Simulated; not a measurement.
# Simulated STM of W(100)-(2x1) missing row, part 2 of 3

Wanted: filled- and empty-state images of W(100)-(2x1) missing row.

Plane-wave DFT, PBE, built-in PAW (the session's first sound run).

So far, work function, upper face (eV): step 2 (relaxation) 3.79.

### 3. Images and spectra

This step: plane-wave DFT, PBE, built-in PAW; Tersoff-Hamann images.

In the Tersoff-Hamann model the current follows the density of the states between the Fermi level and the bias, at the tip's place. That density is a faint tail, so the mesh is dense, empty bands are added and converged tightly, and narrow windows give the spectrum.

Contents of input.yaml:

```yaml
crystal:
  lattice:
    - [6.32, 0.0, 0.0]
    - [0.0, 3.16, 0.0]
    - [0.0, 0.0, 23.32]
  atoms:
    - { symbol: W, position: [0.0, 0.0, 0.3644939966] }
    - { symbol: W, position: [0.5, 0.0, 0.3644939966] }
    - { symbol: W, position: [0.25, 0.5, 0.4322469983] }
    - { symbol: W, position: [0.75, 0.5, 0.4322469983] }
    - { symbol: W, position: [0.0, 0.0, 0.5012345522] }
    - { symbol: W, position: [0.5, 0.0, 0.5022702465] }
    - { symbol: W, position: [0.2470016149, 0.5, 0.5689961356] }
    - { symbol: W, position: [0.7529983851, 0.5, 0.5689961356] }
    - { symbol: W, position: [0.0, 0.0, 0.6277141038] }
kpoints:
  mp_grid: { grid: [10, 20, 1] }
hamiltonian:
  xc: pbe
scf:
  occupations: { method: fermi_dirac, width: 0.05 }
  convergence: { dr2_threshold: 1.0e-09 }
  n_extra_bands: 20
efield:
  axis: 3
  dipole_correction: true
  ramp_position: 0.97
  ramp_width: 0.06
output:
  band_densities:
    - { e_range: [-0.2, 0] }
    - { e_range: [-0.7, 0] }
    - { e_range: [-1.5, 0] }
    - { e_range: [0, 0.2] }
    - { e_range: [0, 0.7] }
    - { e_range: [0, 1.5] }
    - { e_range: [-2.0, -1.8] }
    - { e_range: [-1.8, -1.6] }
    - { e_range: [-1.6, -1.4] }
    - { e_range: [-1.4, -1.2] }
    - { e_range: [-1.2, -1.0] }
    - { e_range: [-1.0, -0.8] }
    - { e_range: [-0.8, -0.6] }
    - { e_range: [-0.6, -0.4] }
    - { e_range: [-0.4, -0.2] }
    - { e_range: [0.2, 0.4] }
    - { e_range: [0.4, 0.6] }
    - { e_range: [0.6, 0.8] }
    - { e_range: [0.8, 1.0] }
    - { e_range: [1.0, 1.2] }
    - { e_range: [1.2, 1.4] }
    - { e_range: [1.4, 1.6] }
    - { e_range: [1.6, 1.8] }
    - { e_range: [1.8, 2.0] }
  band_residual_tolerance: 0.0001
  dos: { projected: true, e_range: [-5, 4] }
  write_potential: true
  write_density: true
  volumetric_format: npy
```

On the command line:

```console
$ dft run input.yaml --threads 4 --pin off --max-ram 6144MiB --backend cpu --events-out ev --progress --plain --runs-dir out
```

Numbers of over 12 decimals in the logs are rounded to 6 here.

What it wrote:

```text
[...]
Crystal: 9 atoms, lattice volume = 465.728 Å³
Basis set: ecut = 420 eV, 9147 PW (Γ)
Bands: 83, of which v1, the nominal top of the filled ones, is band 63 counted from 1 (62 counted from 0)
Symmetry: 4 space group operations
[...]
k-points: 66 of 200
[...]
SCF iter   1: F=—  HF=-93453.335776 eV  |F-HF|=—  |Δ(HF+E_count)|=         —  Δρ=7.76e-3  dr2=3.49e0  ethr=1.77e-3  p=-0.005 e·Å  D=-1.84e-3 V/Å  ΔV_dip=0.04 eV  dr2_dipole=8.40e-1  V_vac-E_F(+/−)=4.44/4.39 eV  ⟨swp⟩=8.8  Hψ=25474  notcnv=0  defer=179
[...]
SCF iter  11: F=-93453.186527 eV  HF=-93453.186527 eV  |F-HF|=1.50e-9  |Δ(HF+E_count)|=   3.87e-9  Δρ=3.09e-7  dr2=5.67e-10  ethr=1.00e-12  p=0.045 e·Å  D=1.73e-2 V/Å  ΔV_dip=-0.40 eV  dr2_dipole=7.49e-12  V_vac-E_F(+/−)=3.76/4.16 eV  ⟨swp⟩=18.5  Hψ=22918  notcnv=0
SCF 1 converged in 11 iterations: F = -93453.186527 eV  dr2 = 5.67e-10
[...]
NSCF: frozen V_eff on 18 k-points
efield: sawtooth ramp at fractional position 0.9700 (kept from the solve that this one continues, or follows in the run), width 0.0600; the density the first Hamiltonian is built on has a dipole p = 0.045 e·Å; the dipole correction subtracts the counter field D = 1.73e-2 V/Å, which shifts the + side's vacuum level by -0.40 eV against the − side's; the planar-averaged density in the ramp window peaks in size at 1.0e-6 e/Å³
WARN: The output density's exchange-correlation potential varies sharply where the density is thin. Do not read a vacuum level from v_tot or v_xc, or from such a field of the output density. On a cell that repeats whose density bears no net charge and no dipole along the vacuum's axis use v_es (v_loc + v_h of the components); under efield.dipole_correction with no amplitude use v_es + v_field, which holds any externa [...]
SCF converged after 11 iterations
Free energy (F): -93453.186527 eV
[...]
Internal energy: -93453.102468 eV  (E = F + TS)
E sigma→0 (E₀):  -93453.144497 eV
Entropy (-TS):   -0.084059 eV (-9.340 meV/atom)
Fermi energy:    4.213879 eV
Dipole field:    D = 0.017331 V/Å  (p = 0.044607 e·Å, saw-weighted, corrected)
Work function:   Φ+ = 3.7559 eV   Φ− = 4.1601 eV
[...]
--- Band table (eV; the first three rows and the last of 66) ---
  k-point 0: bands = [... 59 lower, 3.7178, 3.8179, 3.8489, 3.9204, 4.3328, 4.3409, 4.4402, 4.8442, ... 16 higher]
  k-point 1: bands = [... 59 lower, 3.6474, 3.8072, 3.9565, 4.0172, 4.2117, 4.3615, 4.5750, 4.7498, ... 16 higher]
  k-point 2: bands = [... 59 lower, 3.8518, 3.8545, 3.9175, 4.1358, 4.2035, 4.2892, 4.6854, 4.8337, ... 16 higher]
  k-point 65: bands = [... 59 lower, 3.2138, 3.9777, 4.0083, 4.3130, 4.3916, 4.9926, 5.0269, 5.5047, ... 16 higher]
--- Band densities, each state counted as filled ---
  window                                       electrons  max residual (eV)  cut levels
  e_range: [-0.2, 0]                            2.310000             4.9e-6           0
  e_range: [-0.7, 0]                            6.900000             4.9e-6           0
  e_range: [-1.5, 0]                           14.150000             4.9e-6           0
  e_range: [0, 0.2]                             1.910000             4.7e-5           0
  e_range: [0, 0.7]                             5.690000             4.7e-5           0
  e_range: [0, 1.5]                            13.360000             4.7e-5           0
  e_range: [-2, -1.8]                           2.420000             3.1e-6           0
  e_range: [-1.8, -1.6]                         2.140000             2.9e-6           0
  e_range: [-1.6, -1.4]                         2.090000             2.8e-6           0
  e_range: [-1.4, -1.2]                         1.820000             2.7e-6           0
  e_range: [-1.2, -1]                           2.120000             3.1e-6           0
  e_range: [-1, -0.8]                           1.490000             3.3e-6           0
  e_range: [-0.8, -0.6]                         1.430000             3.0e-6           0
  e_range: [-0.6, -0.4]                         1.370000             3.3e-6           0
  e_range: [-0.4, -0.2]                         2.550000             3.0e-6           0
  e_range: [0.2, 0.4]                           1.680000             4.4e-5           0
  e_range: [0.4, 0.6]                           1.320000             4.5e-5           0
  e_range: [0.6, 0.8]                           1.990000             4.5e-5           0
  e_range: [0.8, 1]                             1.700000             3.5e-5           0
  e_range: [1, 1.2]                             1.500000             3.5e-5           0
  e_range: [1.2, 1.4]                           2.240000             3.5e-5           0
  e_range: [1.4, 1.6]                           2.430000             3.4e-5           0
  e_range: [1.6, 1.8]                           2.790000             3.4e-5           0
  e_range: [1.8, 2]                             2.350000             3.2e-5           0
```

Elapsed: 4 min, on 4 threads of Arm Neoverse N1, shared host; peak memory 2.8 GiB.

In the SCF lines HF is the Harris–Foulkes energy and dr2 the Hartree energy of the density residual, in eV; the loop may stop once dr2 is under the threshold and the program's other checks hold. Hψ counts applications of the Hamiltonian.

This step gave:

- energy at zero smearing: -93453.1445 eV
- work function, upper face: 3.756 eV
- work function, lower face: 4.160 eV
- dipole along the normal: 0.04461 e·Å
- decay constant at -0.2 V: 1.037 Å⁻¹
- decay constant at -0.7 V: 1.067 Å⁻¹
- decay constant at -1.5 V: 1.104 Å⁻¹
- decay constant at +0.2 V: 0.9829 Å⁻¹
- decay constant at +0.7 V: 0.9646 Å⁻¹
- decay constant at +1.5 V: 0.9268 Å⁻¹
- step between the vacuum levels: -0.4042 eV

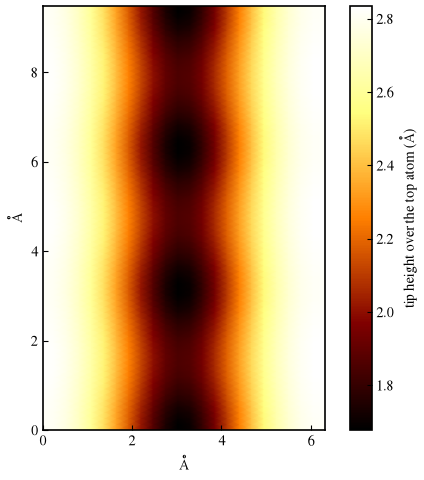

Tip height over the top atom over a1 and a2. Constant current at the density 5.316e-04 e/Å^3, sample bias +0.2 V. The cell is repeated, with its origin at the lower left corner.

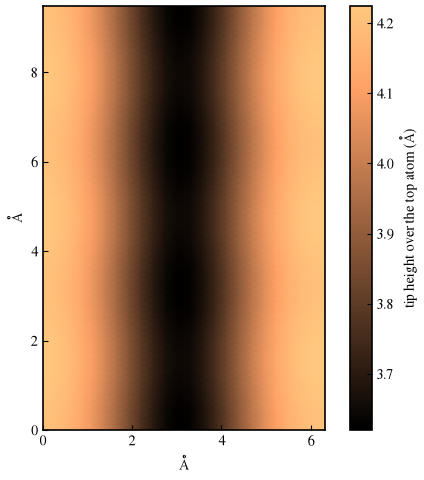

Tip height over the top atom over a1 and a2. Constant current at the density 3.076e-05 e/Å^3, sample bias +0.2 V. The cell is repeated, with its origin at the lower left corner.

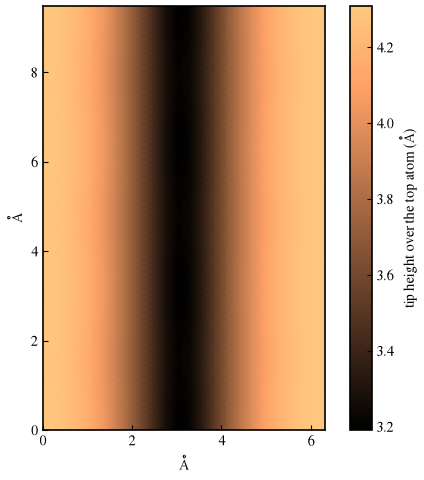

Tip height over the top atom over a1 and a2. Constant current at the density 1.397e-04 e/Å^3, sample bias +0.7 V. The cell is repeated, with its origin at the lower left corner.

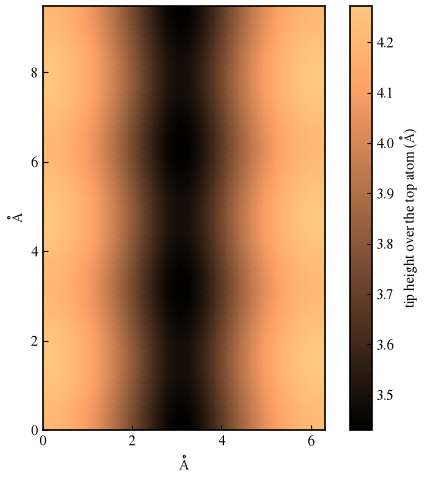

Tip height over the top atom over a1 and a2. Constant current at the density 5.110e-05 e/Å^3, sample bias -1.5 V. The cell is repeated, with its origin at the lower left corner.

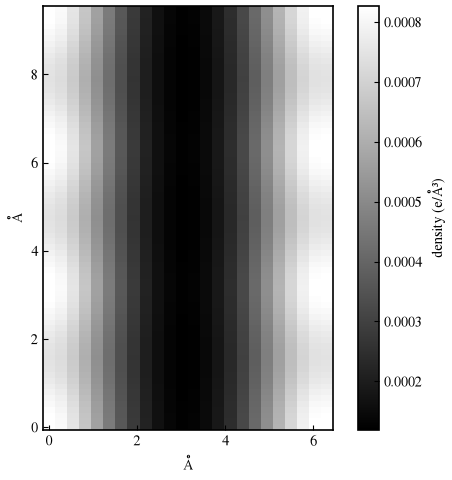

Density over a1 and a2. Constant height 4 Å over the top atom, sample bias +1.5 V. The cell is repeated, with its origin at the lower left corner.

Local density of states 4 A over the top atom against energy, zero at the Fermi level; values in e/(Å³ eV):

```
energy (eV)  mean over the cell  over W (atom 9)
      -1.90              7.2e-6           8.3e-6
      -1.70              4.7e-6           8.8e-6
      -1.50              1.1e-5           2.2e-5
      -1.30              2.5e-5           5.2e-5
      -1.10              3.1e-5           5.4e-5
      -0.90              3.2e-5           5.8e-5
      -0.70              2.0e-5           3.2e-5
      -0.50              3.8e-5           5.6e-5
      -0.30              3.0e-5           4.1e-5
      -0.10              7.2e-5           1.1e-4
       0.10              1.5e-4           2.3e-4
       0.30              1.8e-4           3.6e-4
       0.50              2.8e-4           5.4e-4
       0.70              6.2e-4          0.00122
       0.90              4.8e-4           9.6e-4
       1.10              1.2e-4           2.6e-4
       1.30              1.6e-4           3.7e-4
       1.50              2.1e-4           4.3e-4
       1.70              2.1e-4           4.7e-4
       1.90              2.1e-4           4.2e-4
```

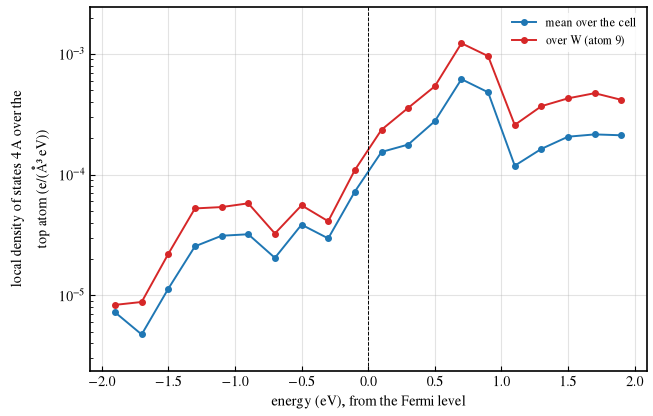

Local density of states 4 A over the top atom against energy.

States from -0.7 to 0 eV. Table of planar mean of the window's density by height over the top atom:

```
height over the top atom (Å)  planar mean of the window's density (e/Å³)
                        1.50                                     0.00483
                        1.75                                     0.00305
                        2.00                                     0.00189
                        2.25                                     0.00115
                        2.50                                      6.9e-4
                        2.75                                      4.2e-4
                        3.00                                      2.5e-4
                        3.25                                      1.5e-4
                        3.50                                      8.7e-5
                        3.75                                      5.1e-5
                        4.00                                      3.0e-5
                        4.25                                      1.8e-5
                        4.50                                      1.0e-5
                        4.75                                      6.0e-6
                        5.00                                      3.5e-6
                        5.25                                      2.0e-6
                        5.50                                      1.2e-6
                        5.75                                      6.8e-7
                        6.00                                      4.0e-7
                        6.25                                      2.3e-7
                        6.50                                      1.3e-7
                        6.75                                      7.8e-8
                        7.00                                      4.6e-8
```

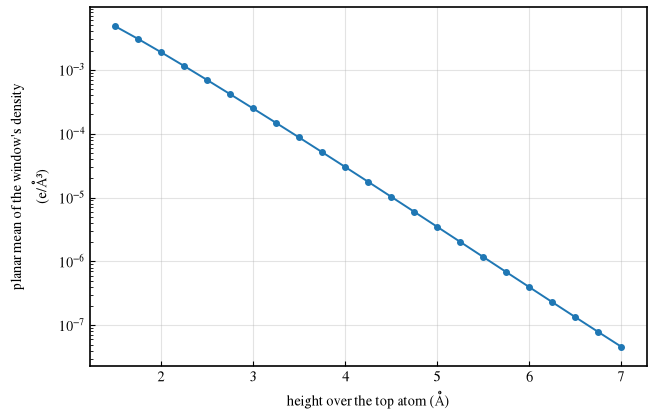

Planar mean of the window's density against height over the top atom.

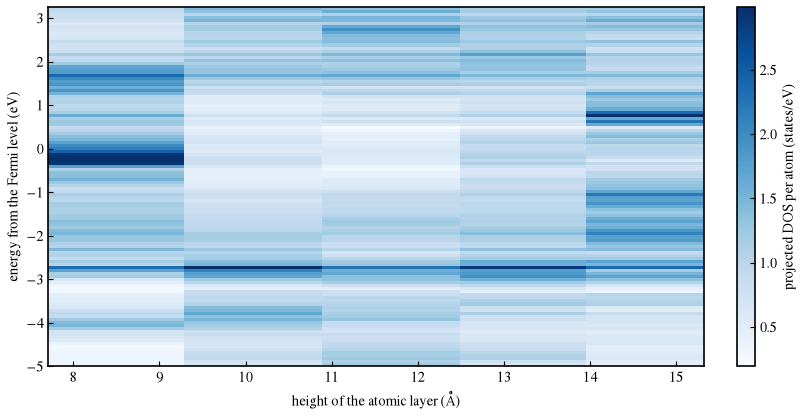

Projected DOS per atom over height of the atomic layer and energy from the Fermi level. Layers: W2 W2 W2 W2 W from below.

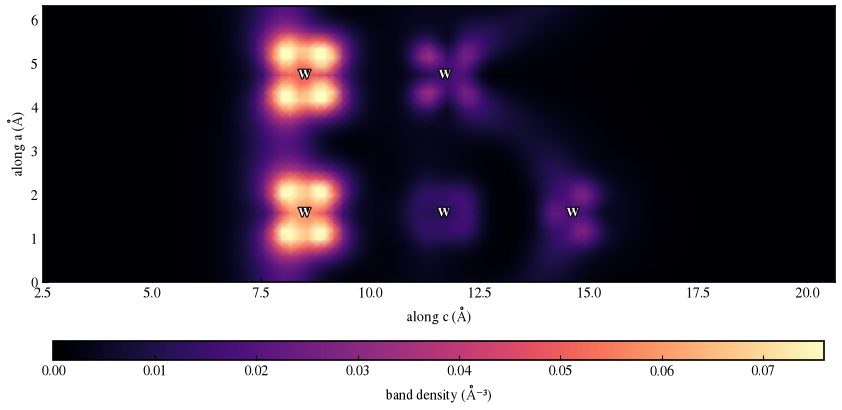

Band density in the ca plane at fractional y = 0.000, with atoms of W within 0.2 Å of it. The map starts off the cell's origin, so that atoms lie inside it. The far vacuum is left out of the map.

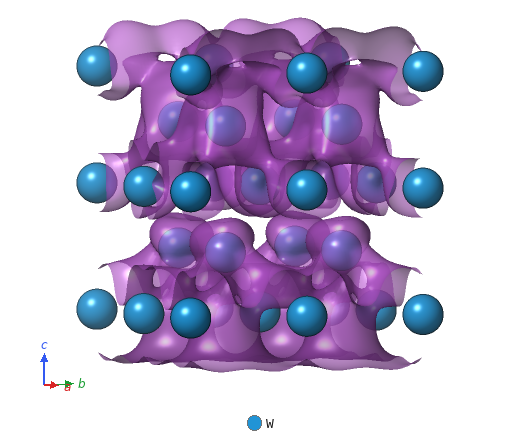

Surface of band density = 0.011 Å⁻³, which holds about 70 % of the integral of its size. 1×2×1 cells are drawn.

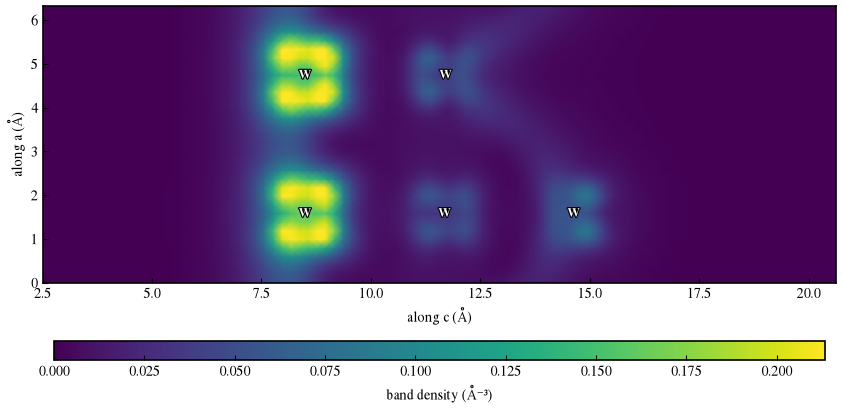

Band density in the ca plane at fractional y = 0.000, with atoms of W within 0.2 Å of it. The map starts off the cell's origin, so that atoms lie inside it. The far vacuum is left out of the map.

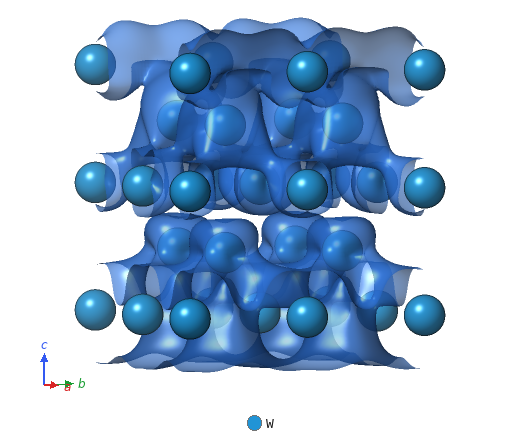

Surface of band density = 0.033 Å⁻³, which holds about 70 % of the integral of its size. 1×2×1 cells are drawn.

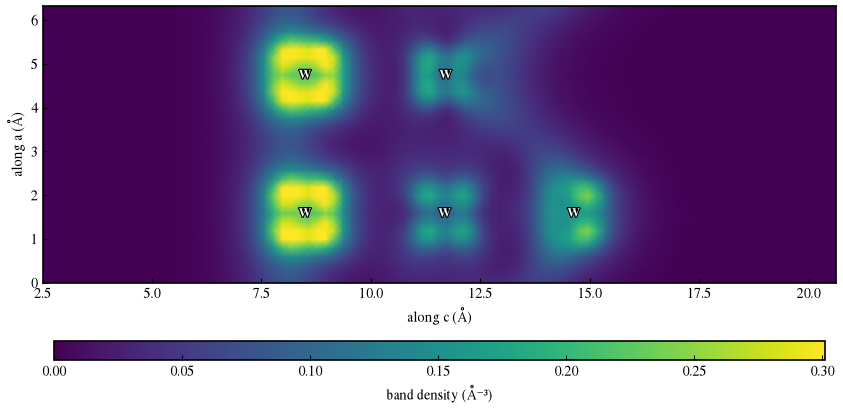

Band density in the ca plane at fractional y = 0.000, with atoms of W within 0.2 Å of it. The map starts off the cell's origin, so that atoms lie inside it. The far vacuum is left out of the map.

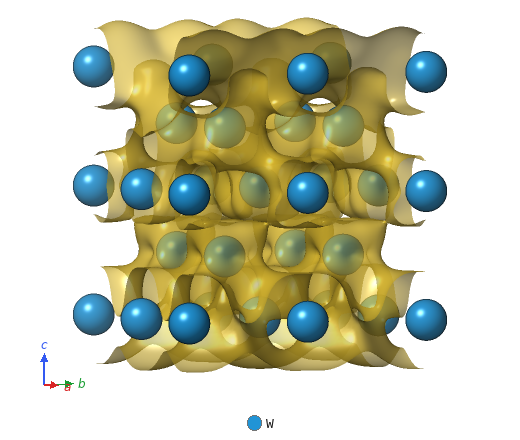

Surface of band density = 0.067 Å⁻³, which holds about 70 % of the integral of its size. 1×2×1 cells are drawn.

By hand: a state at energy E under a flat barrier decays with κ = 0.512 √(barrier in eV) Å⁻¹. For the window at +0.2 V the mean barrier is 3.76 − (+0.10) = 3.66 eV, so κ = 0.98 Å⁻¹ for states at the zone centre; the fit gives 0.98 Å⁻¹. The two agree.

Over the biases and setpoints the corrugation runs from 0.61 to 1.3 Å.

### 4. Another functional: hamiltonian.xc = "r2scan"

This step: plane-wave DFT, r2SCAN, built-in PAW; Tersoff-Hamann images, but for the change named below.

The geometry is kept and the functional is r2SCAN; other changes against the main runs: but for the change named below files and cutoff 420 → 500.

input.yaml, the sections that differ from step 3:

```yaml
hamiltonian:
  xc: r2scan
output:
  band_densities: [{ e_range: [-0.7, 0] }, { e_range: [0, 0.7] }]
  write_potential: true
  write_density: true
  volumetric_format: npy
# crystal, kpoints, scf, efield: as in step 3
```

What it wrote:

```text
[...]
Crystal: 9 atoms, lattice volume = 465.728 Å³
Basis set: ecut = 500 eV, 11849 PW (Γ), exchange–correlation on 192×96×720 points (64 copies of the dense FFT grid, shifted against one another)
Bands: 83, of which v1, the nominal top of the filled ones, is band 63 counted from 1 (62 counted from 0)
Symmetry: 4 space group operations
[...]
k-points: 66 of 200
[...]
SCF iter   1: F=—  HF=-93564.534597 eV  |F-HF|=—  |Δ(HF+E_count)|=         —  Δρ=9.04e-3  dr2=3.89e0  dr2_τ=4.48e-1  ethr=1.77e-3  p=-0.005 e·Å  D=-1.84e-3 V/Å  ΔV_dip=0.04 eV  dr2_dipole=6.06e-1  V_vac-E_F(+/−)=4.58/4.53 eV  ⟨swp⟩=8.9  Hψ=25797  notcnv=0  defer=230
[...]
SCF iter  13: F=-93564.452705 eV  HF=-93564.452705 eV  |F-HF|=2.04e-10  |Δ(HF+E_count)|=  6.40e-10  Δρ=1.09e-7  dr2=1.48e-10  dr2_τ=9.02e-12  ethr=1.00e-12  p=0.044 e·Å  D=1.69e-2 V/Å  ΔV_dip=-0.39 eV  dr2_dipole=1.94e-11  V_vac-E_F(+/−)=3.74/4.14 eV  ⟨swp⟩=15.0  Hψ=18452  notcnv=0
SCF 1 converged in 13 iterations: F = -93564.452705 eV  dr2 = 1.48e-10
[...]
SCF converged after 13 iterations
Free energy (F): -93564.452705 eV
[...]
Internal energy: -93564.376290 eV  (E = F + TS)
E sigma→0 (E₀):  -93564.414498 eV
Entropy (-TS):   -0.076415 eV (-8.491 meV/atom)
Fermi energy:    4.173332 eV
Dipole field:    D = 0.016901 V/Å  (p = 0.043498 e·Å, saw-weighted, corrected)
Work function:   Φ+ = 3.7440 eV   Φ− = 4.1381 eV
[...]
--- Band table (eV; the first three rows and the last of 66) ---
  k-point 0: bands = [... 59 lower, 3.6531, 3.7320, 3.7631, 3.9311, 4.2782, 4.2896, 4.4322, 4.9313, ... 16 higher]
  k-point 1: bands = [... 59 lower, 3.6328, 3.7730, 3.8812, 3.9940, 4.1210, 4.3820, 4.5310, 4.8016, ... 16 higher]
  k-point 2: bands = [... 59 lower, 3.7846, 3.8025, 3.8411, 4.0726, 4.1756, 4.2778, 4.7496, 4.8036, ... 16 higher]
  k-point 65: bands = [... 59 lower, 3.0539, 3.9546, 3.9885, 4.1841, 4.3920, 4.9773, 5.0115, 5.6322, ... 16 higher]
--- Band densities, each state counted as filled ---
  window                                       electrons  max residual (eV)  cut levels
  e_range: [-0.7, 0]                            6.460000             5.2e-6           0
  e_range: [0, 0.7]                             5.370000             2.7e-4           0
```

The job ended after 5.8 min (4 threads; peak memory 4.1 GiB; 23 min of CPU time).

This step gave:

* energy at zero smearing: -93564.4145 eV
* work function, upper face: 3.744 eV
* work function, lower face: 4.138 eV
* dipole along the normal: 0.04350 e·Å
* decay constant at -0.7 V: 1.099 Å⁻¹
* corrugation at -0.7 V, setpoint from 2.5 Å: 1.349 Å
* decay constant at +0.7 V: 0.9872 Å⁻¹
* step between the vacuum levels: -0.3941 eV

The work function comes to 3.74 eV, -0.01 eV from the first level.

[end of part 2 of 3]

[Logs are printed without paths, hosts, clocks, repeated set-up lines and the standing remarks that a program may print on its own settings, such as how far it seeks lower states.]

[Hosts, paths, dates, database ids (printed as entryN), source tags and the programs' standing remarks are cut or masked in the printed files.]
